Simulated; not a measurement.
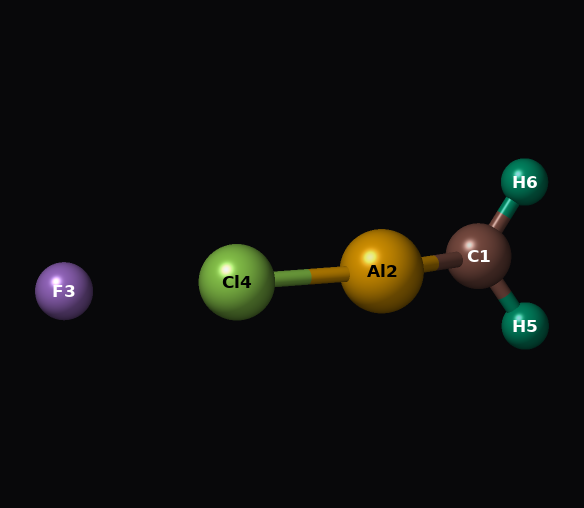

The atoms are numbered. The species has charge −1 and is a spin singlet. The geometry was computed by an optimisation with PBE-D4/def2-SVPD. No frequency run is at hand to confirm it as a minimum.

Give the bond lengths.

| bond | length (Å) |
| --- | --- |
| C1–Al2 | 1.838 |
| C1–H5 | 1.107 |
| C1–H6 | 1.108 |
| Al2–Cl4 | 2.127 |

A run of the calculation behind this (6 atoms in its input) took 32 s of wall time on 2 threads of Arm Neoverse V2. The host was shared with other jobs. The program was a development build.
